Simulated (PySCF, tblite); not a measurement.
# C₃H₄BrNO: vibronic structure

What do calculations give for the vibronic structure of C₃H₄BrNO (`N/C=C\C(=O)Br`)?

Programs: tblite 0.8.0 and PySCF 2.14.0, with routines of our own; each step states its level. All values are computed. Atoms count from 0.

### Step 1. The system as given

10 atoms, charge 0, multiplicity 1; geometry from: force field or distance geometry start.

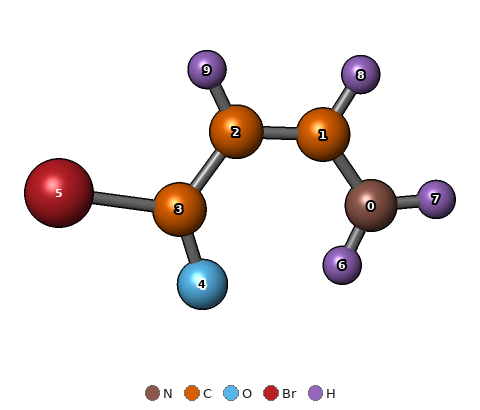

The starting geometry (nitrogen brown, carbon orange, oxygen blue, bromine red, hydrogen purple).

### Step 2. Relaxing the molecule with GFN2-xTB

What the job is given:

```
{"job": {"kind": "relax", "xc": "GFN2-xTB", "basis": "xTB"}, "charge": 0, "multiplicity": 1}
N     -1.480600    -0.617100     0.269700
C     -0.816000     0.563000     0.193500
C      0.495500     0.754800    -0.052000
C      1.432600    -0.338800    -0.332200
O      1.153200    -1.537400    -0.333400
Br     3.245800     0.124500    -0.676400
H     -0.985600    -1.485500     0.106100
H     -2.474400    -0.639100     0.480400
H     -1.445000     1.417200     0.392800
H      0.883400     1.763000    -0.071000
```

On the command line:

```console
$ OMP_NUM_THREADS=1 python excited_run.py task.json out
```

The driver reads the jobs from task.json and runs them one after another.

Standard output:

```text
step      E/eV     max force
  0    -530.85881    2.563
  1    -530.93078    1.996
  2    -530.97264    0.613
  3    -530.98514    0.377
  4    -530.99635    0.241
  5    -531.00209    0.255
  6    -531.00703    0.275
  7    -531.01149    0.260
  8    -531.01437    0.201
  9    -531.01669    0.121
 10    -531.01838    0.104
 11    -531.01931    0.080
 12    -531.01975    0.065
 13    -531.02015    0.084
 14    -531.02066    0.074
 15    -531.02111    0.063
 16    -531.02139    0.061
 17    -531.02159    0.052
 18    -531.02179    0.057
 19    -531.02201    0.046
 20    -531.02222    0.045
 21    -531.02243    0.040
 22    -531.02262    0.046
 23    -531.02279    0.042
 24    -531.02287    0.026
 25    -531.02291    0.014
 26    -531.02292    0.012
 27    -531.02294    0.010
 28    -531.02294    0.008
```

The steps of the relaxation:

```
step  energy from step 0 (eV)  largest force (eV/Å)
   0                   0.0000                2.5632
   1                  -0.0720                1.9964
   2                  -0.1138                0.6130
   3                  -0.1263                0.3770
   4                  -0.1375                0.2413
   5                  -0.1433                0.2554
   6                  -0.1482                0.2752
   7                  -0.1527                0.2603
   8                  -0.1556                0.2009
   9                  -0.1579                0.1207
  10                  -0.1596                0.1039
  11                  -0.1605                0.0797
  12                  -0.1609                0.0650
  13                  -0.1613                0.0841
  14                  -0.1619                0.0738
  15                  -0.1623                0.0632
  16                  -0.1626                0.0606
  17                  -0.1628                0.0517
  18                  -0.1630                0.0570
  19                  -0.1632                0.0455
  20                  -0.1634                0.0447
  21                  -0.1636                0.0396
  22                  -0.1638                0.0457
  23                  -0.1640                0.0424
  24                  -0.1641                0.0265
  25                  -0.1641                0.0137
  26                  -0.1641                0.0123
  27                  -0.1641                0.0102
  28                  -0.1641                0.0076
```

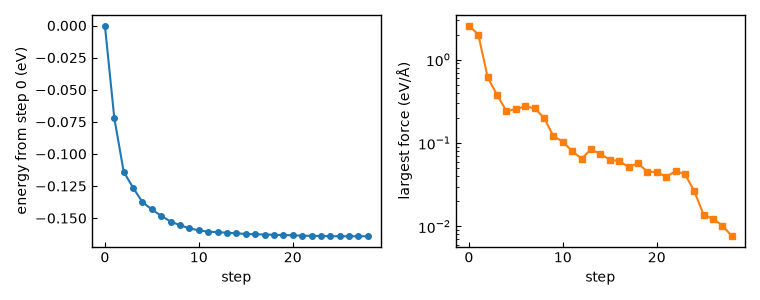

Energy and largest force along the relaxation.

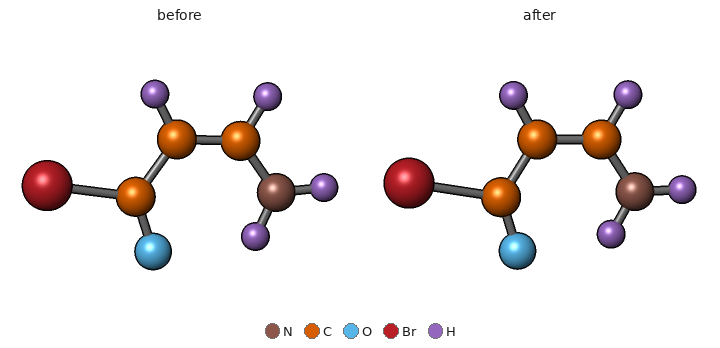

Before and after, at one scale.

Close pairs (by a distance rule), those that changed most:

```
  bond  before (Å)  after (Å)  change (Å)
C3–Br5       1.903      1.991      +0.088
 C2–C3       1.467      1.415      -0.052
 C3–O4       1.231      1.199      -0.032
 N0–C1       1.357      1.332      -0.024
 C1–C2       1.348      1.365      +0.017
 N0–H7       1.016      1.003      -0.013
 C2–H9       1.080      1.075      -0.006
 C1–H8       1.079      1.083      +0.004
```

The final coordinates are the input of the step that follows.

### Step 3. Vibrational analysis with GFN2-xTB

What the job is given:

```
{"job": {"kind": "ir", "xc": "GFN2-xTB", "basis": "xTB"}, "charge": 0, "multiplicity": 1}
N     -1.444632    -0.606312     0.262342
C     -0.829266     0.574002     0.208485
C      0.498663     0.742740    -0.059294
C      1.331862    -0.374610    -0.305014
O      1.071259    -1.544795    -0.324208
Br     3.214980     0.161386    -0.666932
H     -0.890642    -1.436965     0.093055
H     -2.424681    -0.686792     0.462124
H     -1.443215     1.446833     0.392900
H      0.924555     1.729167    -0.085986
```

Standard output:

```text
mode    cm-1     km/mol
  1      84.2      2.82
  2     180.4      6.25
  3     240.0     49.32
  4     240.9      3.48
  5     354.5      4.02
  6     395.7    155.45
  7     490.5      5.97
  8     588.1      4.44
  9     636.4     52.46
 10     755.5    149.38
 11     780.6     36.79
 12     926.5     10.29
 13    1049.9     28.27
 14    1058.9    155.91
 15    1158.9      4.49
 16    1288.3     54.17
 17    1362.8     42.89
 18    1449.9     68.28
 19    1609.9    812.01
 20    1771.8    370.53
 21    3054.1     16.85
 22    3147.8      6.01
 23    3369.1     29.06
 24    3534.8     55.21
```

The strongest bands and the atoms that carry them (share of the mass-weighted mode):

```
cm⁻¹  km/mol                               atoms
 396   155.4                    H7 43 %, H6 20 %
 756   149.4           C3 39 %, C2 24 %, H6 10 %
1059   155.9  C3 30 %, C2 18 %, H8 16 %, O4 10 %
1288    54.2                    H8 68 %, N0 15 %
1450    68.3  C2 28 %, H7 21 %, N0 16 %, H6 14 %
1610   812.0           C1 54 %, C2 21 %, N0 12 %
1772   370.5                    C3 60 %, O4 33 %
3535    55.2                             H7 88 %
```

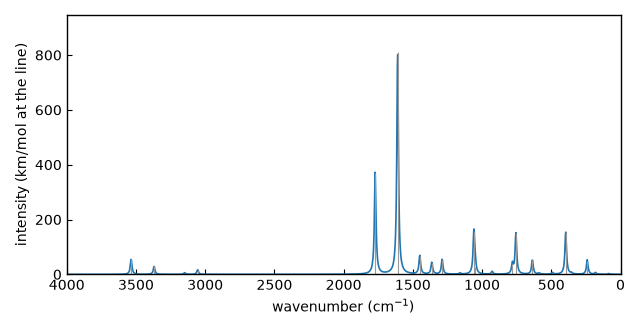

The infrared spectrum from these modes, unscaled. Lines are broadened to a width of 14 cm⁻¹ (Lorentzian).

### Step 4. Vibronic structure: TDDFT CAM-B3LYP/6-31G*

The job, as its differences from that of step 3:

```diff
@@ -1,2 +1,2 @@
-{"job": {"kind": "ir", "xc": "GFN2-xTB", "basis": "xTB"}, "charge": 0, "multiplicity": 1}
+{"job": {"kind": "vib", "xc": "CAM-B3LYP", "basis": "6-31G*", "tda": false}, "charge": 0, "multiplicity": 1}
 N     -1.444632    -0.606312     0.262342
```

Method: TDDFT CAM-B3LYP/6-31G* vertical-gradient vibronic structure (displaced harmonic oscillators, Condon), gas phase.

Standard output:

```text
final grid: 43064 points
cycle   1  E = -2820.4019231780  dE =  6.752e-02  |g| = 8.209e-01  |ddm| = 3.233e+00
cycle   2  E = -2820.1505586340  dE =  2.514e-01  |g| = 1.453e+00  |ddm| = 1.660e+00
cycle   3  E = -2820.5446120867  dE = -3.941e-01  |g| = 1.253e-01  |ddm| = 1.112e+00
cycle   4  E = -2820.5483109400  dE = -3.699e-03  |g| = 5.853e-02  |ddm| = 2.090e-01
cycle   5  E = -2820.5490573993  dE = -7.465e-04  |g| = 9.281e-03  |ddm| = 5.788e-02
cycle   6  E = -2820.5490902228  dE = -3.282e-05  |g| = 3.734e-03  |ddm| = 1.737e-02
cycle   7  E = -2820.5490954286  dE = -5.206e-06  |g| = 1.769e-03  |ddm| = 7.909e-03
cycle   8  E = -2820.5490969823  dE = -1.554e-06  |g| = 5.849e-04  |ddm| = 3.956e-03
cycle   9  E = -2820.5490971003  dE = -1.180e-07  |g| = 2.000e-04  |ddm| = 1.074e-03
cycle  10  E = -2820.5490971143  dE = -1.409e-08  |g| = 8.309e-05  |ddm| = 3.621e-04
cycle  11  E = -2820.5490971160  dE = -1.667e-09  |g| = 2.332e-05  |ddm| = 1.072e-04
cycle  12  E = -2820.5490971161  dE = -1.169e-10  |g| = 1.187e-05  |ddm| = 4.384e-05
converged SCF energy = -2820.5490971161

Singlet excitations (eV, f): 4.829 (0.0003)  5.176 (0.3950)  5.935 (0.0000)  6.054 (0.0000)  6.066 (0.0085)  6.474 (0.0011)

State S1  4.8291 eV  f = 0.00034  H-1->L 0.68, H-3->L 0.27
  relaxed dipole 2.338 D, largest gradient of the excitation energy 0.1327 Eh/bohr
  mode    cm-1        S   lambda/meV  Raman
   20   1771.8    1.1591     254.6   1.000
    5    354.5    1.8314      80.5   0.063
   15   1158.9    0.0651       9.3   0.024
    7    490.5    0.1283       7.8   0.008
   16   1288.3    0.0431       6.9   0.020
   19   1609.9    0.0219       4.4   0.016
    4    240.9    0.1016       3.0   0.002
   17   1362.8    0.0173       2.9   0.009
   23   3369.1    0.0052       2.2   0.016
   10    755.5    0.0230       2.2   0.004
  reorganisation energy 0.3753 eV, total S 3.403, 0-0 4.4539 eV
  absorption maximum 4.760 eV, width 0.554 eV

State S2  5.1758 eV  f = 0.39502  H->L 0.98
  relaxed dipole 6.630 D, largest gradient of the excitation energy 0.0524 Eh/bohr
  mode    cm-1        S   lambda/meV  Raman
   10    755.5    0.5955      55.8   0.995
    7    490.5    0.7581      46.1   0.534
   14   1058.9    0.3046      40.0   1.000
   18   1449.9    0.1514      27.2   0.932
   20   1771.8    0.0909      20.0   0.836
   19   1609.9    0.0801      16.0   0.608
   13   1049.9    0.0744       9.7   0.240
    4    240.9    0.2376       7.1   0.040
   15   1158.9    0.0459       6.6   0.181
   16   1288.3    0.0320       5.1   0.156
    5    354.5    0.0879       3.9   0.032
    2    180.4    0.1189       2.7   0.011
  reorganisation energy 0.2438 eV, total S 2.587, 0-0 4.9319 eV
  absorption maximum 5.122 eV, width 0.418 eV

State T1  3.2206 eV  f = 0.00000  H->L 0.94
  relaxed dipole 6.169 D, largest gradient of the excitation energy 0.0735 Eh/bohr
  mode    cm-1        S   lambda/meV  Raman
   10    755.5    0.7671      71.9   0.609
   18   1449.9    0.3420      61.5   1.000
   19   1609.9    0.2558      51.1   0.922
   20   1771.8    0.1558      34.2   0.680
   15   1158.9    0.2277      32.7   0.425
    7    490.5    0.4151      25.2   0.139
   14   1058.9    0.1217      16.0   0.190
   17   1362.8    0.0430       7.3   0.111
   16   1288.3    0.0276       4.4   0.064
   21   3054.1    0.0084       3.2   0.109
   13   1049.9    0.0203       2.6   0.031
    2    180.4    0.0536       1.2   0.002
  reorganisation energy 0.3113 eV, total S 2.439, 0-0 2.9093 eV
  absorption maximum 3.099 eV, width 0.514 eV
```

Run time: 21 s. Hardware: 1 thread of Arm Neoverse V2, shared host; peak memory 0.62 GiB.

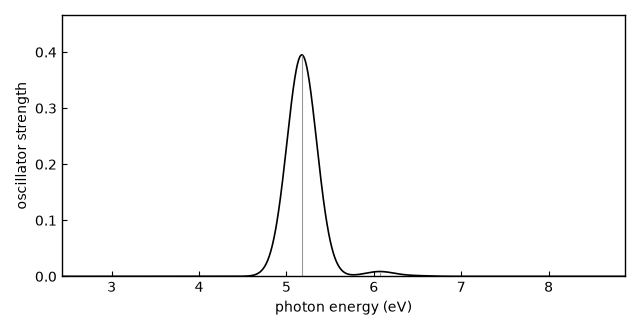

Absorption lines of the singlets. Lines are broadened to a width of 0.40 eV (Gaussian).

### Step 5. Vibronic structure: TDDFT CAM-B3LYP/def2-SV(P)

The job, as its differences from that of step 4:

```diff
@@ -1,2 +1,2 @@
-{"job": {"kind": "vib", "xc": "CAM-B3LYP", "basis": "6-31G*", "tda": false}, "charge": 0, "multiplicity": 1}
+{"job": {"kind": "vib", "xc": "CAM-B3LYP", "basis": "def2-SV(P)", "tda": false, "nstates": 4, "grid": 2}, "charge": 0, "multiplicity": 1}
 N     -1.444632    -0.606312     0.262342
```

Level: TDDFT CAM-B3LYP/def2-SV(P) vertical-gradient vibronic structure (displaced harmonic oscillators, Condon), gas phase.

Standard output:

```text
coarse grid: 43064 points
cycle   1  E = -2820.2106223396  dE =  2.288e-02  |g| = 8.222e-01  |ddm| = 3.465e+00
cycle   2  E = -2819.9524783633  dE =  2.581e-01  |g| = 1.466e+00  |ddm| = 1.966e+00
cycle   3  E = -2820.3545046346  dE = -4.020e-01  |g| = 1.254e-01  |ddm| = 1.337e+00
cycle   4  E = -2820.3580490502  dE = -3.544e-03  |g| = 5.965e-02  |ddm| = 2.166e-01
cycle   5  E = -2820.3588217815  dE = -7.727e-04  |g| = 9.001e-03  |ddm| = 6.110e-02
cycle   6  E = -2820.3588520643  dE = -3.028e-05  |g| = 4.336e-03  |ddm| = 1.855e-02
cycle   7  E = -2820.3588582921  dE = -6.228e-06  |g| = 1.651e-03  |ddm| = 8.378e-03
final grid: 90392 points
cycle   8  E = -2820.3588295007  dE = -5.077e-07  |g| = 2.033e-03  |ddm| = 4.696e-03
cycle   9  E = -2820.3588288231  dE =  6.776e-07  |g| = 2.699e-03  |ddm| = 4.840e-03
cycle  10  E = -2820.3588306261  dE = -1.803e-06  |g| = 2.156e-04  |ddm| = 2.623e-03
cycle  11  E = -2820.3588306405  dE = -1.442e-08  |g| = 1.444e-04  |ddm| = 3.368e-04
cycle  12  E = -2820.3588306488  dE = -8.268e-09  |g| = 4.392e-05  |ddm| = 4.005e-04
cycle  13  E = -2820.3588306492  dE = -4.175e-10  |g| = 1.061e-05  |ddm| = 4.803e-05
converged SCF energy = -2820.3588306492

Singlet excitations (eV, f): 4.768 (0.0004)  5.183 (0.3896)  5.760 (0.0001)  5.978 (0.0079)

State S1  4.7682 eV  f = 0.00040  H-1->L 0.59, H-3->L 0.36
  relaxed dipole 2.073 D, largest gradient of the excitation energy 0.1305 Eh/bohr
  mode    cm-1        S   lambda/meV  Raman
   20   1771.8    1.1141     244.7   1.000
    5    354.5    1.5992      70.3   0.057
    7    490.5    0.2291      13.9   0.016
   15   1158.9    0.0668       9.6   0.026
    4    240.9    0.2173       6.5   0.004
   16   1288.3    0.0385       6.2   0.018
   10    755.5    0.0578       5.4   0.009
   19   1609.9    0.0240       4.8   0.018
   17   1362.8    0.0198       3.3   0.011
   23   3369.1    0.0055       2.3   0.018
   18   1449.9    0.0065       1.2   0.004
  reorganisation energy 0.3693 eV, total S 3.384, 0-0 4.3989 eV
  absorption maximum 4.665 eV, width 0.554 eV

State S2  5.1835 eV  f = 0.38960  H->L 0.98
  relaxed dipole 6.197 D, largest gradient of the excitation energy 0.0527 Eh/bohr
  mode    cm-1        S   lambda/meV  Raman
    7    490.5    0.8215      50.0   0.580
   10    755.5    0.5031      47.1   0.843
   14   1058.9    0.2761      36.2   0.909
   18   1449.9    0.1620      29.1   1.000
   20   1771.8    0.0888      19.5   0.819
   19   1609.9    0.0861      17.2   0.655
   13   1049.9    0.0773      10.1   0.250
   15   1158.9    0.0510       7.3   0.201
    4    240.9    0.2210       6.6   0.038
    5    354.5    0.1350       5.9   0.050
   16   1288.3    0.0303       4.8   0.147
    2    180.4    0.1092       2.4   0.010
  reorganisation energy 0.2401 eV, total S 2.571, 0-0 4.9434 eV
  absorption maximum 5.133 eV, width 0.412 eV

State T1  3.2321 eV  f = 0.00000  H->L 0.93
  relaxed dipole 5.839 D, largest gradient of the excitation energy 0.0738 Eh/bohr
  mode    cm-1        S   lambda/meV  Raman
   10    755.5    0.7303      68.4   0.549
   18   1449.9    0.3613      65.0   1.000
   19   1609.9    0.2570      51.3   0.877
   15   1158.9    0.2443      35.1   0.432
   20   1771.8    0.1579      34.7   0.652
    7    490.5    0.4236      25.8   0.134
   14   1058.9    0.1170      15.4   0.173
   17   1362.8    0.0454       7.7   0.111
   16   1288.3    0.0272       4.3   0.059
   21   3054.1    0.0085       3.2   0.105
   13   1049.9    0.0228       3.0   0.033
    2    180.4    0.0340       0.8   0.001
  reorganisation energy 0.3147 eV, total S 2.433, 0-0 2.9174 eV
  absorption maximum 3.107 eV, width 0.520 eV
```

Wall time 27 s (1 thread of Arm Neoverse V2, shared host); peak memory 0.75 GiB.

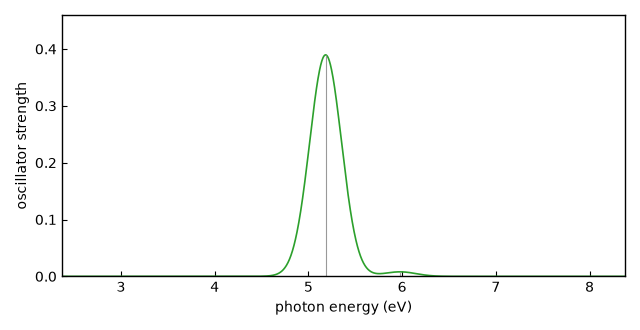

Absorption lines of the singlets. Lines are broadened to a width of 0.40 eV (Gaussian).

### Step 6. Results

| quantity | value |
| --- | --- |
| strongest single infrared mode (GFN2-xTB) | 1610 cm⁻¹, 812 km/mol |
| zero-point energy (GFN2-xTB) | 42.2 kcal/mol |
| S1: vertical, reorganisation, 0-0, total S (step 4, TDDFT CAM-B3LYP/6-31G*, modes from GFN2-xTB) | 4.83, 0.38, 4.45 eV; 3.4 |
| S2: vertical, reorganisation, 0-0, total S (step 4, TDDFT CAM-B3LYP/6-31G*, modes from GFN2-xTB) | 5.18, 0.24, 4.93 eV; 2.6 |
| T1: vertical, reorganisation, 0-0, total S (step 4, TDA CAM-B3LYP/6-31G*, modes from GFN2-xTB) | 3.22, 0.31, 2.91 eV; 2.4 |
| S1: vertical, reorganisation, 0-0, total S (step 5, TDDFT CAM-B3LYP/def2-SV(P), modes from GFN2-xTB) | 4.77, 0.37, 4.40 eV; 3.4 |
| S2: vertical, reorganisation, 0-0, total S (step 5, TDDFT CAM-B3LYP/def2-SV(P), modes from GFN2-xTB) | 5.18, 0.24, 4.94 eV; 2.6 |
| T1: vertical, reorganisation, 0-0, total S (step 5, TDA CAM-B3LYP/def2-SV(P), modes from GFN2-xTB) | 3.23, 0.31, 2.92 eV; 2.4 |

What this shows: No mode is imaginary among the 24: a minimum at this level. The strongest single mode, at 1610 cm⁻¹, moves mainly C1. GFN2-xTB is a fitted tight-binding method: band positions and strengths are rough. Its intensities can rank the bands wrongly. Steps that list no spin-orbit terms leave them out, which matters at and beside the heavy atoms. The vibronic model keeps the ground-state modes (from xTB) and shifts them along the gradient alone, so it can miss much of the relaxation that a full optimisation finds.
